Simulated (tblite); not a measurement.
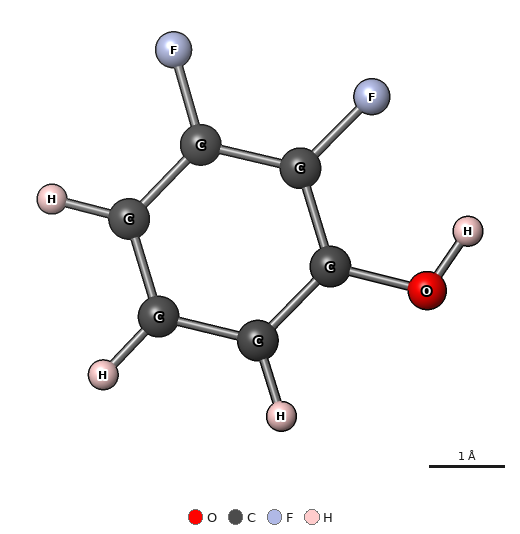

The input geometry (ball-and-stick view, seen on its broad side).

## Molecular dynamics of C6H4F2O

- system: C6H4F2O (2,3-difluorophenol), SMILES Oc1cccc(F)c1F
- method: GFN2-xTB Langevin dynamics, gas phase (tblite 0.8.0)

### Output
```
t/fs     T/K   E - E0/eV
     0.0    282.3    -0.0000
   525.0    449.0     0.5123
  1050.0    493.3     0.9635
  1575.0    400.1     0.8478
  2100.0    329.9     0.5858
  2625.0    476.6     0.6598
  3150.0    482.7     0.6840
  3675.0    475.6     0.6476
  4200.0    565.2     0.5175
  4725.0    631.8     0.7259
  5250.0    530.2     0.6526
  5775.0    371.0     0.7730
  6300.0    572.5     0.9393
  6825.0    557.8     0.7370
  7350.0    436.1     0.4454
  7875.0    633.6     0.9087
  8400.0    281.6     0.7086
  8925.0    667.3     0.7473
  9450.0    545.2     0.7620
  9975.0    593.2     0.9162
 10500.0    535.9     0.8456
 11025.0    465.4     0.6112
 11550.0    418.4     1.0742
 12075.0    590.4     0.7432
 12600.0    448.8     0.6896
```

### Trajectory as extended XYZ (Å, eV, eV/Å), 8 of the 25 frames kept, from step=0 to step=8400
```
13
Properties=species:S:1:pos:R:3:forces:R:3 step=0 time_fs=0.0 energy=-772.89108 temperature=282.3
O     2.4307   -0.5409   -0.0328    0.0010   0.0020  -0.0020
C     1.1039   -0.2972   -0.0196    0.0000   0.0020   0.0010
C     0.2014   -1.3564   -0.0433    0.0010  -0.0010  -0.0010
C    -1.1588   -1.1153   -0.0297    0.0000   0.0000   0.0020
C    -1.6538    0.1771    0.0092   -0.0010  -0.0010  -0.0030
C    -0.7638    1.2359    0.0325   -0.0020   0.0000   0.0010
F    -1.2257    2.4964    0.0695    0.0040   0.0010   0.0000
C     0.6015    1.0039    0.0180   -0.0030   0.0010   0.0010
F     1.4899    2.0291    0.0401    0.0000  -0.0020   0.0000
H     2.9194    0.2941   -0.0147    0.0010   0.0010   0.0010
H     0.5951   -2.3588   -0.0722   -0.0010  -0.0020  -0.0020
H    -1.8456   -1.9463   -0.0496    0.0000   0.0010   0.0030
H    -2.7117    0.3803    0.0216    0.0010  -0.0010  -0.0020
13
Properties=species:S:1:pos:R:3:forces:R:3 step=1050 time_fs=1575.0 energy=-772.04323 temperature=400.1
O     4.2578   -0.0686    1.1413   -2.0580   0.9080  -1.3980
C     2.8706   -0.1189    1.0593    0.2890   0.0100   0.7400
C     2.0988    0.4217    0.0262   -0.1520   0.6480   0.4940
C     0.7247    0.2005   -0.0421    1.1100  -1.6470   0.7430
C     0.1853   -0.7510    0.8193    1.3610   1.5370   1.8550
C     0.7984   -0.9765    2.0767    0.9170  -1.3220  -0.8620
F     0.1493   -1.8023    2.9735    0.6830   1.1370  -0.6670
C     2.1709   -0.7057    2.1516    0.6610   0.1960   0.0650
F     3.0180   -0.8650    3.2439   -1.1750  -0.4060  -0.4770
H     4.5365   -0.6400    1.8362    0.3550  -0.5400   0.9390
H     2.4684    1.2122   -0.5935    0.6370  -0.2270  -0.4320
H     0.1932    0.5492   -0.8848   -0.4920   0.2910  -0.4800
H    -0.7965   -1.0455    0.8249   -2.1360  -0.5850  -0.5180
13
Properties=species:S:1:pos:R:3:forces:R:3 step=2450 time_fs=3675.0 energy=-772.24350 temperature=475.6
O     4.6211    0.1426   -1.5387   -0.2960   0.5580  -0.4900
C     3.2700    0.2884   -1.5719   -0.6420   1.3780  -1.6940
C     2.6451    1.1574   -2.5382   -1.2900  -0.4170   0.5550
C     1.2126    1.3102   -2.5586    2.0580  -0.6520  -0.1510
C     0.4445    0.5491   -1.7127    0.7700  -0.1770   0.7440
C     1.0834   -0.2950   -0.8101   -0.1860   0.1030  -0.2630
F     0.4985   -1.1244    0.0289   -1.7690  -0.5000   0.7710
C     2.4421   -0.4286   -0.7165    0.9140   1.0170  -0.8940
F     2.9944   -1.1931    0.2307    0.1330  -0.3310   0.2690
H     4.9047    0.0994   -0.6278    0.2130  -0.3620   0.4140
H     3.2294    1.7138   -3.2680    0.0230  -0.2920   0.4320
H     0.5960    1.8910   -3.2440    1.0440   0.2050  -0.0400
H    -0.5849    0.7746   -1.7425   -0.9730  -0.5280   0.3480
13
Properties=species:S:1:pos:R:3:forces:R:3 step=3500 time_fs=5250.0 energy=-772.23848 temperature=530.2
O     5.5323   -1.1580   -0.6263    0.9240   1.2100  -0.5350
C     5.1884   -0.5979   -1.8357   -1.3770  -2.4890   0.7180
C     5.8442    0.4151   -2.4933   -0.4120  -0.8820   1.6990
C     5.2915    0.8418   -3.6385   -0.6280   0.2950  -1.3740
C     4.1367    0.3469   -4.2460    0.3600   2.8440  -1.1350
C     3.4492   -0.6167   -3.6195    0.9840  -1.4810   1.4310
F     2.3291   -1.0909   -4.1257   -0.7770  -0.4450  -0.0670
C     4.0807   -1.1854   -2.4960   -0.0420   1.1100  -0.2310
F     3.4950   -2.2034   -1.8779   -0.5320  -1.0060   0.6140
H     5.0829   -1.9692   -0.3794   -0.4490  -0.0690  -0.3970
H     6.6093    0.9618   -2.0200    0.8820   0.1810   0.3080
H     5.8860    1.6043   -4.0189    0.2580   1.4210  -1.4350
H     3.6232    0.9249   -5.0483    0.8100  -0.6910   0.4050
13
Properties=species:S:1:pos:R:3:forces:R:3 step=4900 time_fs=7350.0 energy=-772.44569 temperature=436.1
O     3.6167   -2.0537    0.5547    0.4100   0.2460  -0.0780
C     3.9087   -1.4192   -0.6217   -2.3610  -0.4000  -0.6980
C     4.9113   -0.4420   -0.7376    0.5330  -1.3470   2.0460
C     5.1492    0.2114   -1.9024   -1.7850   0.1750  -1.4160
C     4.2632    0.0023   -2.9986    1.9300   1.6330   0.0710
C     3.3148   -0.9696   -2.9143   -0.7340  -0.6780  -0.2880
F     2.6547   -1.3380   -4.0270   -0.3810   0.2630  -0.0880
C     3.0115   -1.6342   -1.7276    1.3080   0.4090   0.8210
F     1.9104   -2.4457   -1.6255    0.9290   0.3140   0.0950
H     2.8082   -2.6062    0.5269    0.4780   0.4210  -0.3800
H     5.5389   -0.3334    0.1837   -0.5260   0.0680  -1.0480
H     5.8620    0.9906   -2.0109    0.5090   0.2550   0.1770
H     4.3982    0.6996   -3.8749   -0.3080  -1.3590   0.7870
13
Properties=species:S:1:pos:R:3:forces:R:3 step=5950 time_fs=8925.0 energy=-772.14378 temperature=667.3
O     1.0572    1.6707    1.2980   -1.8990  -0.4600   0.1470
C     2.2283    1.7696    0.7451    3.2490   1.6560  -0.6580
C     3.2107    2.5182    1.4071    0.2490   0.4230   0.6230
C     4.4714    2.7754    0.8328    0.2610   0.9670  -0.6740
C     4.6878    2.4632   -0.5338   -0.1660  -0.8450   0.0550
C     3.6787    1.7067   -1.2073    1.7750  -0.0450  -0.1290
F     4.0576    1.2444   -2.4628   -0.8920   0.4750   1.1390
C     2.5141    1.3355   -0.5668    0.0930   0.2910   0.6770
F     1.5043    0.5986   -1.0554   -0.2410  -0.4070  -1.0350
H     0.4683    1.4798    0.5534   -0.6050  -0.3480   0.3640
H     2.8464    2.9327    2.3941    0.9800  -0.5780  -1.0910
H     5.2557    3.3969    1.3870   -1.2740  -1.0620  -0.7910
H     5.6388    2.6316   -1.1550   -1.5300  -0.0650   1.3750
13
Properties=species:S:1:pos:R:3:forces:R:3 step=7350 time_fs=11025.0 energy=-772.27985 temperature=465.4
O     2.3432    2.1864   -2.3008    0.9230   0.2850   0.7280
C     3.4438    2.9875   -2.2065   -0.2590   1.6680  -0.3110
C     3.9636    3.4824   -3.4612   -1.8310  -1.6640   0.3330
C     5.0834    4.2368   -3.4920    1.0390   0.7440   0.7140
C     5.6486    4.7074   -2.2939    0.4670   0.4030  -0.9380
C     5.0410    4.3830   -1.1367    0.2280   0.1500   3.1910
F     5.5540    4.8035    0.0978   -0.0960   0.0110  -1.3850
C     3.9405    3.5768   -0.9773   -0.9510  -2.0790  -1.9730
F     3.5443    3.1610    0.2733   -0.0300   0.2650  -1.2040
H     2.1794    1.8849   -1.3991   -0.4150  -0.2040   0.0330
H     3.4472    3.1786   -4.4357    0.7800   0.1850   1.7070
H     5.5472    4.4286   -4.4325    0.2110   0.3920  -0.3150
H     6.5211    5.3399   -2.1711   -0.0660  -0.1560  -0.5790
13
Properties=species:S:1:pos:R:3:forces:R:3 step=8400 time_fs=12600.0 energy=-772.20150 temperature=448.8
O     4.3614    5.3288   -1.7326   -0.1970   0.6110   0.3080
C     5.4009    4.4798   -1.5223   -0.9210   1.0660   1.3250
C     6.2744    4.2182   -2.5687    1.2570  -0.5160   1.3680
C     7.3142    3.2965   -2.2316   -2.1340   0.1550   1.2710
C     7.2907    2.6544   -0.9849    0.2100  -0.0470   1.4170
C     6.4471    3.0291    0.0893   -0.3650   0.5040  -1.1510
F     6.5259    2.3730    1.2632    0.0670   0.3530  -0.3760
C     5.5161    4.0262   -0.1712   -0.3730  -0.8000  -0.4210
F     4.5339    4.4315    0.7379    1.1160  -0.2690  -0.9320
H     3.9828    5.6428   -0.8716    0.2630  -0.4760  -0.8060
H     6.1874    4.8786   -3.4443    0.1590  -0.9970   0.3700
H     7.9873    2.9311   -2.9362    0.9510  -0.1940  -1.0180
H     7.9487    1.8606   -0.5620   -0.0320   0.6090  -1.3560
```

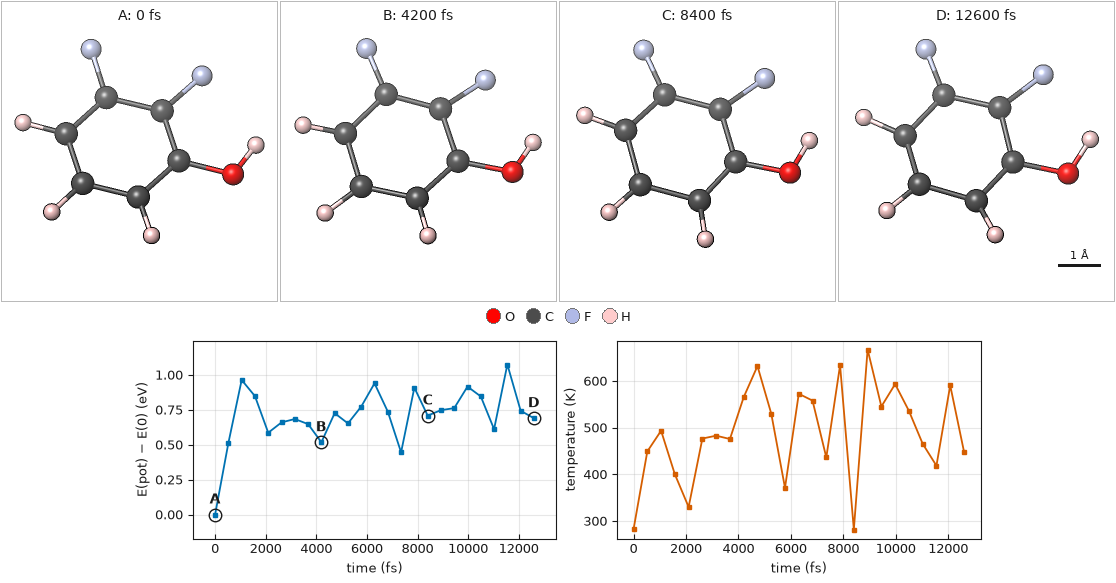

Frames of the molecular dynamics (ball-and-stick, seen at a tilt) above the curves, on which the letters mark them. The trajectory kept here has 25 frames over 12600 fs. The temperature starts at 282 K, ranges from 282 to 667 K and averages 519 K over the second half. The potential energy ends 0.690 eV above its first value. After an unweighted best fit of the last frame on the first, the root-mean-square displacement is 0.13 Å, and H11 has moved furthest (0.20 Å).

This output came from the following input.

### The input
```
{"job": {"dt": 1.5, "steps": 8000, "equilibration": 400, "friction": 0.005, "h_mass": 4.0, "temperature": 500, "xc": "GFN2-xTB", "basis": "xTB", "kind": "md"}, "charge": 0, "multiplicity": 1}
O      2.430695    -0.540937    -0.032775
C      1.103856    -0.297208    -0.019579
C      0.201392    -1.356413    -0.043344
C     -1.158782    -1.115344    -0.029681
C     -1.653752     0.177137     0.009239
C     -0.763824     1.235938     0.032531
F     -1.225682     2.496412     0.069502
C      0.601456     1.003867     0.017962
F      1.489857     2.029129     0.040137
H      2.919441     0.294133    -0.014662
H      0.595113    -2.358789    -0.072216
H     -1.845649    -1.946329    -0.049644
H     -2.711675     0.380349     0.021616
```

The first line tells a small driver script what to run in tblite; the rest is the geometry in Å.

Run as:
```bash
OMP_NUM_THREADS=1 python <driver script> task.json out
```

### Summary

| quantity | value |
| --- | --- |
| outcome | finished |
| mean temperature over the second half | 519 K |
| trajectory | 25 frames kept, 12600 fs |
| hardware | 1 CPU thread, shared host |
| wall time | 36 s |
| peak memory | 0.47 GiB |

Hardware used: one thread of Arm Neoverse V2. The machine was shared with other jobs.
